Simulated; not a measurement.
**How basis sets differ on CH6GeS (SMILES C[S][GeH3])**

CH6GeS: 9 atoms, total charge 0, spin state singlet. As SMILES, `C[S][GeH3]`. The coordinates come from a PBE0-D4/def2-TZVP relaxation.

| atom | x (Å) | y (Å) | z (Å) |
| --- | --- | --- | --- |
| C | -0.7314 | 1.0346 | -0.8848 |
| S | 0.9958 | 0.4930 | -0.7751 |
| Ge | 0.7932 | -1.0105 | 0.8344 |
| H | -1.3884 | 0.2112 | -1.1663 |
| H | -0.7720 | 1.7963 | -1.6634 |
| H | -1.0695 | 1.4753 | 0.0536 |
| H | 2.1921 | -1.5929 | 1.0684 |
| H | -0.1913 | -2.1126 | 0.4016 |
| H | 0.2600 | -0.3407 | 2.1143 |

Each level gives the dipole moment (D). The values are calculated.

```
       level          kind  program  value (D)  CPU time
   HF/STO-3G  Hartree–Fock  unnamed       1.00     1.2 s
    HF/3-21G  Hartree–Fock  unnamed       2.26     1.7 s
 HF/def2-SVP  Hartree–Fock  unnamed       1.59     5.3 s
HF/def2-TZVP  Hartree–Fock  unnamed       1.56      17 s
```

All-electron rows without a relativistic Hamiltonian named are non-relativistic. The values span 1.00 to 2.26 D. Magnitudes only: a small dipole may point the other way at some levels. Sets without polarisation functions give poor dipoles. CPU times are rough (shared hosts): they show what a rung costs within a factor of a few.

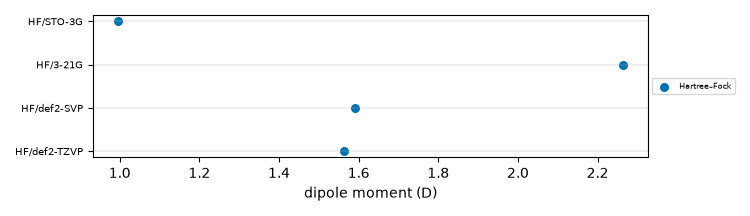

The values of the table, level by level.

Time and hardware: 4 timed runs behind this (inputs of 9 atoms) took 1.2 to 17 s of wall time each, on one thread of Arm Neoverse V1. Launch command of the longest: `dft run input.yaml --threads 1 --pin off --max-ram 2610MiB --events-out events.jsonl --progress --plain --runs-dir runs`. The machines were shared, so the times are rough. The program was a development build.
